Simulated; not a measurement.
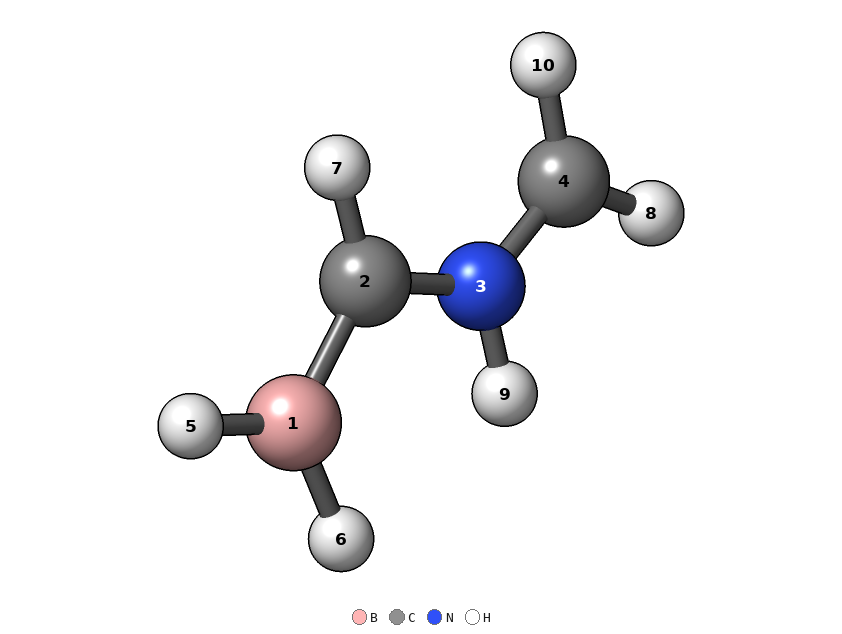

Numbered structure. The geometry was computed by an optimisation with PBE-D4/def2-SVP. No frequency run is at hand to confirm it as a minimum.

List the bonds and their lengths.

```tsv
bond	length (Å)
B1–C2	1.492
B1–H5	1.215
B1–H6	1.228
C2–N3	1.373
C2–H7	1.103
N3–C4	1.321
N3–H9	1.032
C4–H8	1.096
C4–H10	1.098
```

The run behind this (10 atoms in its input) took 71 s of wall time on 2 threads of AMD EPYC 7B13. The host was shared, and the program was a development build.
